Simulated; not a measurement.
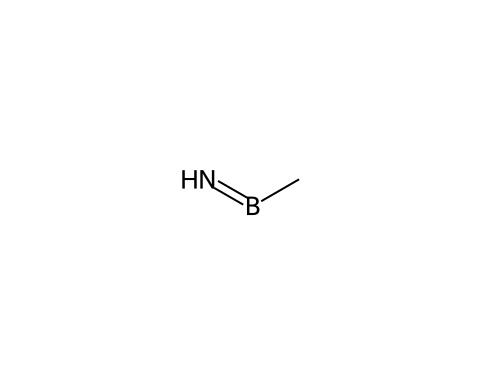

Figure made from data computed with an electronic-structure code.

Skeletal drawing of a molecule.

### Write the SMILES.

CB=N

### Give the formula, hydrogens included.

CH4BN.

### An optimisation with PBE0-D4/def2-TZVP gave a structure of which point group?

C3v.

Run time: the PBE0-D4/def2-TZVP relaxation behind this (7 atoms in its input) took 7 s of wall time on 2 threads of Arm Neoverse V1. The host was shared with other jobs. The program was a development build.
